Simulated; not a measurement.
# SiH2Br− (SMILES [SiH2-]Br): the energy, rung by rung

SiH2Br− has 4 atoms, charge -1, and is taken as a singlet. As SMILES, `[SiH2-]Br`. The shape is that of a GFN2-xTB optimisation.

| atom | x (Å) | y (Å) | z (Å) |
| --- | --- | --- | --- |
| Si | -0.1920 | -0.3430 | -0.6194 |
| Br | 1.6877 | -0.2714 | 0.9111 |
| H | -1.2099 | -0.5300 | 0.4614 |
| H | -0.2858 | 1.1444 | -0.7531 |

Each level gives the energy change with the Si1–H3 bond stretched from 1.496 to 2.245 Å (eV). The values are calculated.

| level | kind | program | value (eV) | less FCI/STO-3G | CPU time (all runs) |
| --- | --- | --- | --- | --- | --- |
| BLYP/STO-3G (restricted) | GGA | unnamed code | 1.94 | -0.41 | 2.6 s |
| revPBE/STO-3G (restricted) | GGA | unnamed code | 1.99 | -0.36 | 2.7 s |
| BHLYP/STO-3G (restricted) | global hybrid | unnamed code | 2.67 | +0.32 | 2.6 s |
| r2SCAN0/STO-3G (restricted) | hybrid meta-GGA | unnamed code | 2.51 | +0.16 | 7.2 s |
| B2PLYP/STO-3G (restricted) | double hybrid | unnamed code | 2.45 | +0.10 | 3.6 s |
| MP2/STO-3G (restricted) | perturbation theory | unnamed code | 2.68 | +0.33 | 0.46 s |
| CCSDT(Q)/STO-3G (restricted) | coupled cluster or CI | unnamed code | 2.35 | 0.00 | 1.1 s |
| FCI/STO-3G | exact in the basis | unnamed code | 2.35 | 0.00 | 1.8 s |

FCI/STO-3G is exact within its basis and frozen core, so for wave-function methods in that basis the difference is their error; functionals converge differently with the basis, so for them it is only a difference. All-electron rows without a relativistic Hamiltonian named are non-relativistic. Sets without diffuse functions describe the anion poorly. The first shape isn't each level's own minimum. The values span 1.94 to 2.68 eV. All rows use very small basis sets, so none should be taken for the real molecule's value. In the correlated wave-function rows the outer d shell of Br is correlated, in sets not made for it. Times are those of the runs behind each value, whatever else they computed, on shared processors: orders of magnitude only.

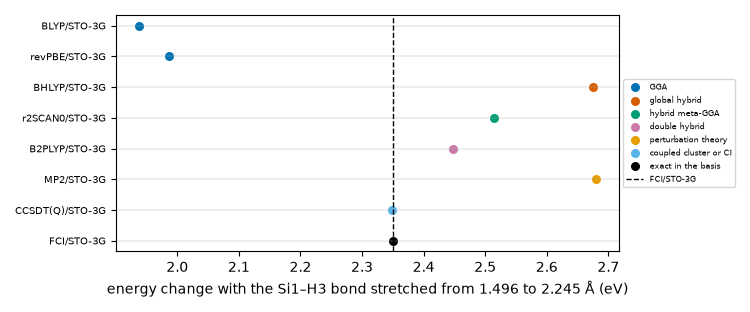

The values of the table, level by level.

Hardware for the timed runs behind this: one thread of Arm Neoverse V1. The hosts were shared with other jobs. The program was a development build.
